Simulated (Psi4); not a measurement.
# CH4MgO (SMILES C[O][MgH]) at B3LYP/def2-QZVPD (density fitting, sweep point 6)

What is the vertical ionisation energy of CH4MgO at B3LYP/def2-QZVPD (density fitting, sweep point 6)? 

The calculation is run with Psi4 1.11.

9 further runs of the same task are left out: 7 that didn't finish, 2 set aside as unsound or not needed.

### 1 Starting point

The species is CH4MgO (7 atoms), meant as a singlet with charge 0. As SMILES, `C[O][MgH]`. The coordinates come from a PBE0-D4/def2-TZVP relaxation.

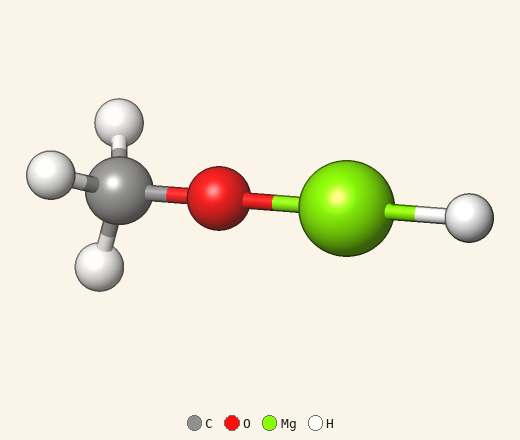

Viewed from a chosen angle; carbon grey, oxygen red, magnesium green, hydrogen white.

### 2 The energy at B3LYP/def2-QZVPD (density fitting, sweep point 6)

The input, ch4mgo.py:

```python
import psi4

psi4.set_memory('1600 MB')
psi4.set_num_threads(1)
psi4.set_output_file('run.log', False)

geom = psi4.geometry("""
0 1
C     -1.19997609     1.79769646    -0.16894152
O      0.24245186    -0.35734721     0.01757445
Mg     2.09249374    -3.11767016     0.25511303
H     -1.72588687     2.20701114    -2.13765819
H     -0.19199617     3.46632463     0.55161106
H     -2.96762591     1.63990433     0.91311566
H      3.86656862    -5.76442057     0.48282502
units bohr
symmetry c1
""")

psi4.set_options(dict(basis='def2-QZVPD', reference='rks', puream=True, scf_type='df', dft_radial_points=99, dft_spherical_points=590))

E = psi4.energy('b3lyp')
print('E =', round(E, 9))
```

On the command line:

```bash
$ python ch4mgo.py
```

run.log (excerpt; [...] marks lines left out):

```text
[...]
  Running in c1 symmetry.
[...]
  Nuclear repulsion =   86.250554349048343
[...]
  Multiplicity = 1
[...]
  Nalpha       = 15
  Nbeta        = 15
[...]
    Number of basis functions: 312
[...]
   @DF-RKS iter   1:  -315.50761496504720   -3.98188e-01   3.14138e-03 ADIIS/DIIS
[...]
   @DF-RKS iter   9:  -315.91852350505030   -6.29485e-08   1.85882e-07 DIIS
[...]
    Orbital Energies [Eh]
    ---------------------
    Doubly Occupied:
       1A    -46.825694     2A    -19.073339     3A    -10.195516
       4A     -3.103359     5A     -1.850296     6A     -1.850296
       7A     -1.843166     8A     -0.952548     9A     -0.642122
      10A     -0.433110    11A     -0.420497    12A     -0.420474
      13A     -0.287160    14A     -0.254036    15A     -0.254030
[...]
  @DF-RKS Final Energy:  -315.91852350505030
   => Energetics <=
    Nuclear Repulsion Energy =             86.2505543490483433
    One-Electron Energy =                -608.9643017874496991
    Two-Electron Energy =                 232.7084275128752608
    DFT Exchange-Correlation Energy =     -25.9132035795242253
    Empirical Dispersion Energy =           0.0000000000000000
    VV10 Nonlocal Energy =                  0.0000000000000000
    Total Energy =                       -315.9185235050503593
[...]
 Multipole Moments:
 ------------------------------------------------------------------------------------
     Multipole            Electronic (a.u.)      Nuclear  (a.u.)        Total (a.u.)
 ------------------------------------------------------------------------------------
 L = 1.  Multiply by 2.5417464519 to convert [e a0] to [Debye]
 Dipole X            :          1.8476393           -1.8650541           -0.0174148
 Dipole Y            :         -2.7602520            2.7865159            0.0262639
 Dipole Z            :          0.2388743           -0.2412318           -0.0023575
 Magnitude           :                                                    0.0316011
[...]
```

On the terminal:

```text
E = -315.918523505
```

Wall time 87 s (1 thread of Intel Xeon Platinum 8488C (Sapphire Rapids), shared host); peak memory 1.3 GiB.

### 3 The doublet cation at the same level

The input, ch4mgo.py:

```python
import psi4

psi4.set_memory(1600000000)
psi4.set_num_threads(1)
psi4.core.set_output_file('psi4.out', False)

molecule = psi4.geometry("""
1 2
C     -1.19997609     1.79769646    -0.16894152
O      0.24245186    -0.35734721     0.01757445
Mg     2.09249374    -3.11767016     0.25511303
H     -1.72588687     2.20701114    -2.13765819
H     -0.19199617     3.46632463     0.55161106
H     -2.96762591     1.63990433     0.91311566
H      3.86656862    -5.76442057     0.48282502
units au
symmetry c1
""")

options = {'basis': 'def2-QZVPD', 'reference': 'uks', 'puream': True, 'scf_type': 'df', 'dft_radial_points': 99, 'dft_spherical_points': 590, 'maxiter': 100}
psi4.set_options(options)

energy_value = psi4.energy("b3lyp", molecule=molecule)
print(f'b3lyp energy: {energy_value:.10f} Eh')
```

On the command line:

```bash
$ python ch4mgo.py
```

psi4.out (excerpt; [...] marks lines left out):

```text
[...]
  Running in c1 symmetry.
[...]
  Nuclear repulsion =   86.250554349048343
[...]
  Multiplicity = 2
[...]
  Nalpha       = 15
  Nbeta        = 14
[...]
    Number of basis functions: 312
[...]
   @DF-UKS iter   1:  -315.11658915001561   -7.16185e-03   3.11503e-03 DIIS/ADIIS
[...]
   @DF-UKS iter  20:  -315.57013996775100   -9.37449e-08   4.81905e-07 DIIS
[...]
   @S^2 Observed:                7.599403316E-01
[...]
    Orbital Energies [Eh]
    ---------------------
    Alpha Occupied:
       1A    -47.072737     2A    -19.407197     3A    -10.439045
       4A     -3.348117     5A     -2.094395     6A     -2.093750
       7A     -2.089941     8A     -1.266542     9A     -0.903495
      10A     -0.717529    11A     -0.701572    12A     -0.675447
      13A     -0.564098    14A     -0.532744    15A     -0.507374
    Alpha Virtual:
      16A     -0.231791    17A     -0.189536    18A     -0.186955
      19A     -0.139121    20A     -0.095327    21A     -0.090955
      22A     -0.088457    23A     -0.087573    24A     -0.075447
      25A     -0.075082    26A     -0.046021    27A     -0.044674
[...]
  @DF-UKS Final Energy:  -315.57013996775100
   => Energetics <=
    Nuclear Repulsion Energy =             86.2505543490483433
    One-Electron Energy =                -601.1836835220007060
    Two-Electron Energy =                 225.0240102744045032
    DFT Exchange-Correlation Energy =     -25.6610210692030947
    Empirical Dispersion Energy =           0.0000000000000000
    VV10 Nonlocal Energy =                  0.0000000000000000
    Total Energy =                       -315.5701399677509471
[...]
 Multipole Moments:
 ------------------------------------------------------------------------------------
     Multipole            Electronic (a.u.)      Nuclear  (a.u.)        Total (a.u.)
 ------------------------------------------------------------------------------------
 L = 1.  Multiply by 2.5417464519 to convert [e a0] to [Debye]
 Dipole X            :          1.8208156           -1.8650541           -0.0442385
 Dipole Y            :         -2.7040739            2.7865159            0.0824420
 Dipole Z            :          0.1998537           -0.2412318           -0.0413781
 Magnitude           :                                                    0.1023029
[...]
```

The script printed:

```text
b3lyp energy: -315.5701399678 Eh
```

Wall time 4.3 min (1 thread of Intel Xeon Platinum 8488C (Sapphire Rapids), shared host); peak memory 1.4 GiB.

### 4 Results

Level: B3LYP/def2-QZVPD (density fitting, sweep point 6).

| quantity | value |
| --- | --- |
| singlet CH4MgO: total energy | -315.91852 Eh |
| singlet CH4MgO: dipole moment | 0.08 D |
| singlet CH4MgO: HOMO energy | -6.91 eV |
| singlet CH4MgO: LUMO energy | -0.95 eV |
| singlet CH4MgO: HOMO–LUMO gap | 5.96 eV |
| doublet cation: total energy | -315.57014 Eh |
| doublet cation: HOMO energy (highest over α and β) | -12.77 eV |
| doublet cation: LUMO energy (lowest over α and β) | -11.90 eV |
| doublet cation: ⟨S²⟩ | 0.760 |
| vertical ionisation energy (to the doublet cation) | 9.480 eV |

What this shows: Removing an electron at fixed nuclei costs 9.48 eV (219 kcal/mol). −ε(HOMO) before ionisation, 6.91 eV, is 2.57 eV below this ionisation energy.
